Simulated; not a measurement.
**What other settings do to the phonons of InBi (model cell, started as NiAs type)**

Aim: a phonon run on InBi (model cell, started as NiAs type) at the usual settings, then tests of other inputs against it.

Program: an electronic-structure code. Level of theory: DFT PBEsol, scalar-relativistic, plane waves, PAW. Results are calculated unless marked as measured.

The structure was built from a prototype and need not be the compound's stable phase.

### Step 1. The starting structure

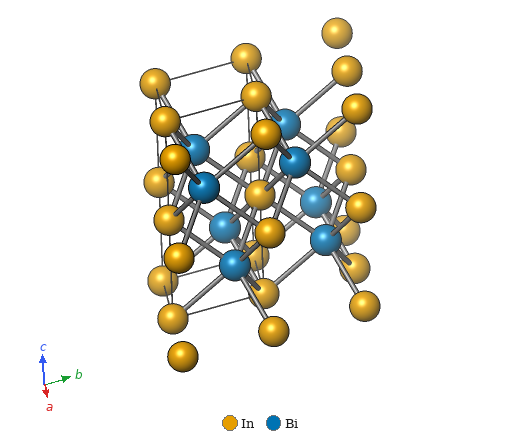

The cell as given, slightly off an axis (indium orange, bismuth blue). 2×2×1 cells are drawn. Bonds to atoms that aren't drawn are left out. Some periodic images of atoms are drawn too.

### Step 2. Modes at Γ

The cell comes from relaxations at this level that are not shown. The zone centre comes first: it holds the modes that light can see, as far as symmetry allows. No field response is asked, since the mesh shows no gap.

The input, input.yaml:

```yaml
crystal:
  lattice:
    - [4.1817776876, 0.0, 0.0]
    - [-2.0908888438, 3.6215257104, 0.0]
    - [0.0, 0.0, 7.8990694207]
  atoms:
    - { symbol: In, position: [0.0, 0.0, 0.0] }
    - { symbol: In, position: [0.0, 0.0, 0.5] }
    - { symbol: Bi, position: [0.3333333333, 0.6666666667, 0.25] }
    - { symbol: Bi, position: [0.6666666667, 0.3333333333, 0.75] }
kpoints:
  mp_grid: { grid: [12, 12, 6] }
hamiltonian:
  xc: pbesol
scf:
  occupations: { method: methfessel_paxton, width: 0.2 }
output:
  eigenvalues: true
phonons:
  method: dfpt
```

Launch:

```bash
dft run input.yaml --threads 4 --pin off --max-ram 7168MiB --backend cpu --events-out ev --progress --plain --runs-dir out
```

Numbers of over 12 decimals in the logs are rounded to 6 here.

Log:

```text
Engine: dft, x86_64-unknown-linux-gnu
Pseudopotentials: kind: paw
Pseudopotential: In, paw, valence charge 13, recommended cutoff 420 eV (normal), In.paw
Pseudopotential: Bi, paw, valence charge 15, recommended cutoff 420 eV (normal), Bi.paw
Functional definition: PBEsol
  exchange = pbesol_x
  correlation = pbesol_c
Crystal: 4 atoms, lattice volume = 119.627 Å³
Basis set: ecut = 420 eV, 2301 PW (Γ), exchange–correlation on 60×60×108 points (8 copies of the dense FFT grid, shifted against one another)
Bands: 34, of which v1, the nominal top of the filled ones, is band 28 counted from 1 (27 counted from 0)
Symmetry: 24 space group operations
k-points: 242 of 864 (irreducible under 2 space group operations, time reversal used)
Non-local potential: In, projectors of the file, l = 0: 2, l = 1: 2, l = 2: 2, l = 3: 2
Non-local potential: Bi, projectors of the file, l = 0: 2, l = 1: 2, l = 2: 2, l = 3: 2
PAW form: soft (Blöchl's): semilocal exchange-correlation on the pseudo side does not see the compensation charge
PAW frozen core: In, regenerated for the run's functional, and the local potential with it (the file was generated under x = pbe(κ = 0.804, μ = 0.219515), c = pbe(β = 0.066725))
PAW frozen core: Bi, regenerated for the run's functional, and the local potential with it (the file was generated under x = pbe(κ = 0.804, μ = 0.219515), c = pbe(β = 0.066725))
PAW one-centre angular grid: In, 590 points (default); XC on 64 Gauss nodes
PAW one-centre angular grid: Bi, 590 points (default); XC on 64 Gauss nodes
Initial density: superposition of atomic densities (neutral atoms: chi_scale 0, normalization atom), corrected by the library's trained network
Initial wavefunctions: pseudopotential atomic-orbital guess
Functional: x = pbesol(κ = 0.804, μ = 0.123457), c = pbesol(β = 0.046)
SCF iter   1: F=—  HF=-35534.549610 eV  |F-HF|=—  |Δ(HF+E_count)|=         —  Δρ=2.82e-3  dr2=8.39e-3  ethr=1.77e-3  ⟨swp⟩=6.2  Hψ=36682  notcnv=0
preconditioner: auto → Kerker (q_TF=auto, 2.404 Å⁻¹)  [metal: Δε(μ)=0.041 eV  Ē_g=17.530 eV  σ=0.200 eV  W_gap=0.17  n_scr=36 (ndim 8)  ℏωp=25.4 eV  f_vac=0.000  D(μ)=1.95/eV (n_scr^D=4)]
SCF iter   2: F=—  HF=-35534.545847 eV  |F-HF|=—  |Δ(HF+E_count)|=   3.76e-3  S|Δr|=    0.00e0  Δρ=1.25e-3  dr2=2.29e-3  ethr=1.50e-5  ⟨swp⟩=2.0  Hψ=13198  notcnv=0
SCF iter   3: F=—  HF=-35534.545292 eV  |F-HF|=—  |Δ(HF+E_count)|=   5.56e-4  S|Δr|=    0.00e0  Δρ=3.79e-4  dr2=2.81e-4  ethr=4.08e-6  ⟨swp⟩=2.2  Hψ=12862  notcnv=0
SCF iter   4: F=—  HF=-35534.545258 eV  |F-HF|=—  |Δ(HF+E_count)|=   3.34e-5  S|Δr|=    0.00e0  Δρ=1.38e-4  dr2=4.71e-5  ethr=5.01e-7  ⟨swp⟩=1.5  Hψ=8760  notcnv=0
SCF iter   5: F=—  HF=-35534.545257 eV  |F-HF|=—  |Δ(HF+E_count)|=   8.89e-7  S|Δr|=    0.00e0  Δρ=4.41e-5  dr2=4.25e-6  ethr=8.42e-8  ⟨swp⟩=2.9  Hψ=13691  notcnv=0
SCF iter   6: F=—  HF=-35534.545245 eV  |F-HF|=—  |Δ(HF+E_count)|=   1.25e-5  S|Δr|=    0.00e0  Δρ=1.32e-5  dr2=3.45e-7  ethr=7.59e-9  ⟨swp⟩=2.0  Hψ=9922  notcnv=0
SCF iter   7: F=—  HF=-35534.545245 eV  |F-HF|=—  |Δ(HF+E_count)|=   3.94e-8  S|Δr|=    0.00e0  Δρ=2.62e-6  dr2=1.29e-8  ethr=6.16e-10  ⟨swp⟩=3.0  Hψ=15183  notcnv=0
SCF iter   8: F=—  HF=-35534.545245 eV  |F-HF|=—  |Δ(HF+E_count)|=   2.21e-9  S|Δr|=    0.00e0  Δρ=6.66e-7  dr2=4.88e-10  ethr=2.31e-11  ⟨swp⟩=2.0  Hψ=14718  notcnv=0
SCF iter   9: F=—  HF=-35534.545245 eV  |F-HF|=—  |Δ(HF+E_count)|=  8.00e-11  S|Δr|=    0.00e0  Δρ=1.29e-7  dr2=2.69e-11  ethr=1.00e-12  ⟨swp⟩=3.0  Hψ=15611  notcnv=0
SCF iter  10: F=-35534.545245 eV  HF=-35534.545245 eV  |F-HF|=7.28e-12  |Δ(HF+E_count)|=  7.28e-12  S|Δr|=    0.00e0  Δρ=2.40e-8  dr2=1.15e-12  ethr=1.00e-12  ⟨swp⟩=9.4  Hψ=39682  notcnv=0
SCF 1 converged in 10 iterations: F = -35534.545245 eV  dr2 = 1.15e-12
  greatest PAW one-centre occupation: 0.987 electrons in one spin orbital (limit 2), on the Bi atom at site 3 (counted from 0), in its partial waves of l = 2
DFPT response loops at Γ: preconditioner auto → Kerker (q_TF=auto, 2.404 Å⁻¹) (partly filled bands, converged f_vac=0.000); β = 1.00, the filter's whole step (`scf.mixing.beta` (0.50) is not read by the response loops under this deck's `scf.mixing.preconditioner`; to damp them name `kerker` or `kerker_dos`, under which they read `scf.mixing.beta`, and type it under 1.00, their step now; both keys bind the ground state too); Broyden in place of MSR1
SCF converged after 10 iterations
Stability not checked: this state was not tested for a lower state beside it, because cold or Methfessel-Paxton smearing, or corrected tetrahedra, fill the levels in a way that the test cannot read (fill_not_monotonic; see scf.lower_state_search)
Free energy (F): -35534.545245 eV
Harris-Foulkes:  -35534.545245 eV  (|F-HF|=7.28e-12)
Internal energy: -35534.548564 eV  (E = F + TS)
E sigma→0 (E₀):  -35534.546075 eV
Entropy (-TS):   0.003319 eV (0.830 meV/atom)
Fermi energy:    10.004287 eV
--- Per-component energies (eV) ---
  E_band       = -256.703599
  E_kinetic    = 1090.716574
  E_local      = -5254.376990  (includes V_loc(G=0)·N_el)
  E_nonlocal   = 1857.828848
  E_hartree    = 1856.233039
  E_xc         = -727.954629
  E_vxc        = -488.542782  (∫ρ·V_xc dr)
  E_paw        = -29183.995242  (= ΣΔE_a)
  E_vpaw       = -1174.794449  (= ΣTr[D̂ρ^β])
  E_aug_tail   = -0.000870  (compensation charges beyond the density's cutoff)
  E_ewald      = -5173.650603
  E_core_change = 0.651309  (= ΣΔE_core)
  E_smearing   = 0.003319  (= −TS)
  E_closure    = -0.000000  (closes the sum)
  Σ components = -35534.545245   (vs F -35534.545245, Δ=0.00e0)
--- Band table (eV; the first three rows and the last of 242) ---
  k-point 0: bands = [... 24 lower, 8.8899, 10.5594, 10.5594, 11.1198, 11.1198, 12.1938, 14.2080, 14.2080, ... 2 higher]
  k-point 1: bands = [... 24 lower, 9.6581, 10.5955, 10.5955, 11.0817, 11.0817, 12.1233, 14.1947, 14.1947, ... 2 higher]
  k-point 2: bands = [... 24 lower, 10.6415, 10.6955, 10.6955, 10.9773, 10.9773, 11.8801, 14.1937, 14.1937, ... 2 higher]
  k-point 241: bands = [... 24 lower, 7.0046, 7.0046, 8.5065, 8.5065, 10.8127, 10.8127, 11.9878, 11.9878, ... 2 higher]
--- Phonons (Γ-DFPT): 4 representative perturbations + reference, on 242 of 864 k-points (Σ response iterations 12) ---
  k mesh reduced under 2 symmetry operations, with k and −k counted as one. Each operation leaves every solved perturbation unchanged. A smaller set is not used because it would not reduce the number of displacements times k-points to solve
  ASR residual: 5.001e-5 → 0.000e0 eV/Å²; symmetrization residual: 3.669e-5 eV/Å²
  ASR residual per site (eV/Å²): 5.00e-5 5.00e-5 4.50e-5 4.50e-5
  Γ frequencies (cm⁻¹): 0.00 0.00 0.00 57.61 57.61 69.59 74.50 74.50 95.59 95.59 102.26 105.75
  non-analytic LO–TO correction: not included (Born effective charges unavailable; polar crystals: no LO–TO splitting at Γ)
```

The job ended after 61 s (4 threads of Intel Xeon 6975P-C (Granite Rapids), shared host; peak memory 3.5 GiB).

The column dr2 measures how far the density is from self-consistency, as an energy; F and HF (Harris–Foulkes) agree once it is small.

Numbers from this step:

```
volume per atom                                         : 29.91 Å³
gap on the k-mesh                                       : 0 eV
sum-rule residual before enforcement                    : 5.00e-5 eV/Å²
point group                                             : 6/mmm
highest optical mode at the zone centre (no LO-TO term) : 105.8 cm⁻¹
lowest optical zone-centre mode                         : 57.61 cm⁻¹
```

Patterns of degenerate modes are one choice out of their space. The modes at Γ (shares of kinetic energy by element, %):

```
mode  frequency (cm⁻¹)  symmetry  In %  Bi %
   1               0.0  acoustic    35    65
   2               0.0  acoustic    35    65
   3               0.0  acoustic    35    65
   4              57.6       E2g     0   100
   5              57.6       E2g     0   100
   6              69.6       B1g     0   100
   7              74.5       E2u   100     0
   8              74.5       E2u   100     0
   9              95.6       E1u    65    35
  10              95.6       E1u    65    35
  11             102.3       A2u    65    35
  12             105.8       B2u   100     0
```

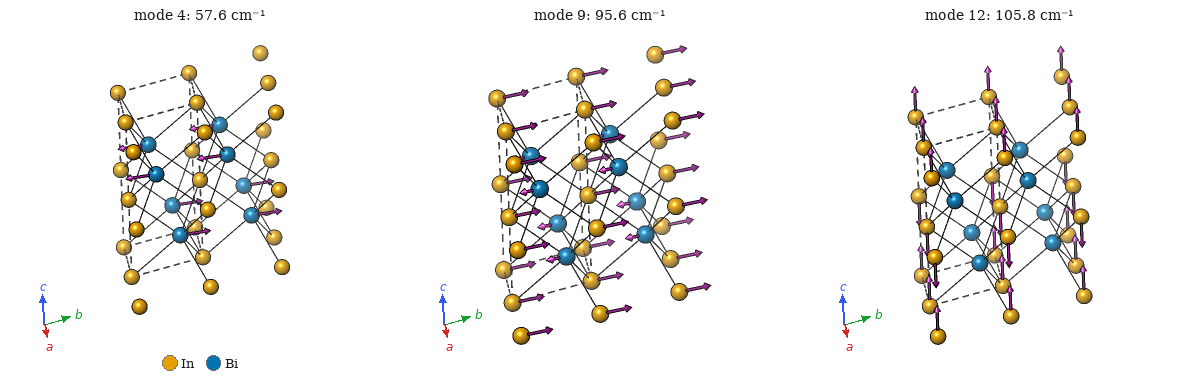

Displacement patterns of modes 4, 9 and 12 at Γ; arrows are exaggerated. Bonds to atoms that aren't drawn are left out. 2×2×1 cells are drawn. Some periodic images of atoms are drawn too.

Before it was imposed, the acoustic sum rule was missed by 5.0e-5 eV/Å². Small misses are needed for a sound result but don't prove that mesh and cutoff are converged. The lowest optical mode is real, 57.6 cm⁻¹.

### Step 3. Phonons on a q mesh

Stability and thermal properties need the whole zone. Linear response on a 3×3×2 q mesh gives force constants as far as a supercell of that size would.

input.yaml, as its differences from that of step 2:

```diff
@@ -20 +20,9 @@
   method: dfpt
+  qmesh: [3, 3, 2]
+  temperatures: { t_max: 1000, t_step: 50 }
+  qpath:
+    path:
+      - [[0.0, 0.0, 0.0], [0.5, 0.0, 0.0], [0.33333333, 0.33333333, 0.0], [0.0, 0.0, 0.0], [0.0, 0.0, 0.5], [0.5, 0.0, 0.5], [0.33333333, 0.33333333, 0.5], [0.0, 0.0, 0.5]]
+      - [[0.5, 0.0, 0.5], [0.5, 0.0, 0.0]]
+      - [[0.33333333, 0.33333333, 0.5], [0.33333333, 0.33333333, 0.0]]
+    npoints: 10
```

Log:

```text
Warning: phonons: the dynamical matrix that this run interpolates holds no multipole term above the dipole-dipole one, and a site of this crystal is no centre of inversion, so its interpolated transverse optical and acoustic branches and sound speeds can stay off near Gamma, and the density of states and the thermodynamics with them. What a run solves at a wave vector of phonons.qpoints, Gamma apart, where the deck admits one, is free of this, and under fd what a larger phonons.supercell samples
[...]
Crystal: 4 atoms, lattice volume = 119.627 Å³
Basis set: ecut = 420 eV, 2301 PW (Γ), exchange–correlation on 60×60×108 points (8 copies of the dense FFT grid, shifted against one another)
Bands: 34, of which v1, the nominal top of the filled ones, is band 28 counted from 1 (27 counted from 0)
Symmetry: 24 space group operations
k-points: 76 of 864
[...]
SCF iter   1: F=—  HF=-35534.549590 eV  |F-HF|=—  |Δ(HF+E_count)|=         —  Δρ=2.82e-3  dr2=8.40e-3  ethr=1.77e-3  ⟨swp⟩=6.2  Hψ=11486  notcnv=0
[...]
SCF iter  10: F=-35534.545245 eV  HF=-35534.545245 eV  |F-HF|=2.18e-11  |Δ(HF+E_count)|=  1.46e-11  S|Δr|=    0.00e0  Δρ=2.37e-8  dr2=1.11e-12  ethr=1.00e-12  ⟨swp⟩=9.4  Hψ=12526  notcnv=0
SCF 1 converged in 10 iterations: F = -35534.545245 eV  dr2 = 1.11e-12
[...]
iter 1 solved again at ethr=7.54e-8 eV; its pass at ethr=3.10e-3 eV (dr2=4.22e-5 eV) is discarded
SCF iter   1: F=—  HF=-35534.545221 eV  |F-HF|=—  |Δ(HF+E_count)|=         —  Δρ=2.47e-7  dr2=9.78e-11  ethr=7.54e-8  ⟨swp⟩=3.3  Hψ=19289  notcnv=0
eigensolver tolerance schedule: the retry pair's looser diagonalisation over-reported the residual by 432011.35 of it (diagonalisation noise at an unbounded share of the residual, at the tolerance the schedule requests for it); recorded, not acted on — ethr = c·dr2/N_el stays at c = 1.0e-1
[...]
SCF iter   2: F=—  HF=-35534.545245 eV  |F-HF|=—  |Δ(HF+E_count)|=   2.42e-5  S|Δr|=    0.00e0  Δρ=1.22e-7  dr2=2.27e-11  ethr=1.00e-12  ⟨swp⟩=4.1  Hψ=7531  notcnv=0
[...]
SCF iter   4: F=-35534.545245 eV  HF=-35534.545245 eV  |F-HF|=7.28e-12  |Δ(HF+E_count)|=  1.16e-10  S|Δr|=    0.00e0  Δρ=3.76e-8  dr2=2.23e-12  ethr=1.00e-12  ⟨swp⟩=2.8  Hψ=5108  notcnv=0
SCF 2 converged in 4 iterations: F = -35534.545245 eV  dr2 = 2.23e-12
phonons: the bands overlap, so this run is a metal and interpolates without the dipole-dipole term. If the crystal is really an insulator or semiconductor, its LO-TO splitting is missing
NSCF: frozen V_eff on 76 k-points
[...]
DFPT response loops at q = (0, 0, 0) (fractional): preconditioner auto → Kerker (q_TF=auto, 2.404 Å⁻¹) (partly filled bands, converged f_vac=0.000); β = 1.00, the filter's whole step (`scf.mixing.beta` (0.50) is not read by the response loops under this deck's `scf.mixing.preconditioner`; to damp them name `kerker` or `kerker_dos`, under which they read `scf.mixing.beta`, and type it under 1.00, their step now; both keys bind the ground state too); Broyden in place of MSR1
[...]
SCF converged after 10 iterations
[...]
Free energy (F): -35534.545245 eV
[...]
Internal energy: -35534.548564 eV  (E = F + TS)
E sigma→0 (E₀):  -35534.546075 eV
Entropy (-TS):   0.003319 eV (0.830 meV/atom)
Fermi energy:    10.004287 eV
[...]
--- Band table (eV; the first three rows and the last of 76) ---
  k-point 0: bands = [... 24 lower, 8.8899, 10.5594, 10.5594, 11.1198, 11.1198, 12.1938, 14.2080, 14.2080, ... 2 higher]
  k-point 1: bands = [... 24 lower, 9.6581, 10.5955, 10.5955, 11.0817, 11.0817, 12.1233, 14.1947, 14.1947, ... 2 higher]
  k-point 2: bands = [... 24 lower, 10.6415, 10.6955, 10.6955, 10.9773, 10.9773, 11.8801, 14.1937, 14.1937, ... 2 higher]
  k-point 75: bands = [... 24 lower, 6.3844, 6.3844, 9.5818, 9.5818, 9.7457, 9.7457, 11.2855, 11.2855, ... 2 higher]
--- Phonons (Γ-DFPT): 4 representative perturbations + reference (Σ response iterations 12) ---
  ASR residual: 7.443e-5 → 0.000e0 eV/Å²; symmetrization residual: 2.850e-5 eV/Å²
  ASR residual per site (eV/Å²): 4.26e-5 4.26e-5 7.44e-5 7.44e-5
[...]
--- Phonons (arbitrary-q DFPT): 6 irreducible q on the 3×3×2 mesh ---
  q = [0.0000, 0.0000, 0.0000] (star 1, of the zone-centre solve; hermiticity 1.51e-5, symmetrization 5.71e-12): -0.00 0.00 0.00 57.61 57.61 69.59 74.50 74.50 95.59 95.59 102.26 105.75
  q = [0.0000, 0.0000, -0.5000] (star 1, 4 solved perturbations in 590 linear systems a pass and spin channel, the states on 242 of 864 k-point pairs; hermiticity 2.01e-5, symmetrization 1.44e-10): 33.33 33.33 33.33 33.33 51.83 51.83 87.83 87.83 87.83 87.83 93.42 93.42
[...]
sum rule: each row above includes the acoustic sum rule's correction from the zone centre's row sums; it moved no ω² by more than (0.32 cm⁻¹)²
  mesh force constants: q→R imaginary residual 1.68e-16; ASR residual 7.443e-5 → 0.000e0 eV/Å²; symmetrization residual 4.441e-15 eV/Å²
  interpolated dispersion: 93 rows × 12 modes
  density of states and harmonic sums: on the 18×18×8 q-mesh, interpolated from the force constants of a 3×3×2 supercell (no non-analytic term)
  largest difference from the sums on the solved wave vectors: F 1.57e-1 eV, S 1.91e-4 and C_V 3.36e-5 eV/K
  zero-point energy: 0.049330 eV/cell   skipped modes (ω ≤ 0): 85, of them read as no rigid motion or as one in doubt: 82 (4.444e-1 modes/cell left out, lowest -16.69 cm⁻¹)   left out of the sums: 3.71e-2 of the cell's modes: C_V's classical limit lies that fraction below 3 k_B per atom; for a crystal, a wire or a layer, F and S can be off by more, and a phonons.interpolated_qmesh denser along its periods is the remedy for the sampling
```

Elapsed: 7.1 min, on 4 threads; peak memory 4.8 GiB.

This step gave:

| Quantity | Value |
| --- | --- |
| sum-rule residual before enforcement | 7.44e-5 eV/Å² |
| lowest frequency on the path | -16.69 cm⁻¹ |
| highest frequency on the path or at a solved wavevector | 118.7 cm⁻¹ |
| lowest mode on the q mesh (acoustic modes at Γ apart) | -16.69 cm⁻¹ |

Frequencies (cm⁻¹) solved at each irreducible wavevector; negative means imaginary. Frequencies by wavevector, by row:

```
q in reciprocal lattice units  star  mode 1  mode 2  mode 3  mode 4  mode 10  mode 11  mode 12
                        0 0 0     1       0       0       0    57.6     95.6    102.3    105.8
                     0 0 -0.5     1    33.3    33.3    33.3    33.3     87.8     93.4     93.4
                   0 0.3333 0     6      -8    21.8    23.2    49.9     97.2    101.2    113.7
                0 0.3333 -0.5     6      24      24    37.2    37.2     91.1    105.5    105.5
              0.3333 0.3333 0     2   -14.4    40.8    40.8    47.5     95.7     95.7    118.7
           0.3333 0.3333 -0.5     2   -16.7   -16.7    29.5    29.5    104.8    107.5    107.5
```

Symmetry leaves 6 wavevectors to solve. The lowest mode among them, the acoustic zeros apart, lies at q = (0.333, 0.333, -0.5) and is imaginary, 16.7i cm⁻¹, so the energy falls along it.

[end of part 1 of 2]

[Logs are printed without paths, hosts, clocks, repeated set-up lines and the standing remarks that a program may print on its own settings, such as how far it seeks lower states.]

[Hosts, paths, dates, database ids (printed as entryN), source tags and the programs' standing remarks are cut or masked in the printed files.]
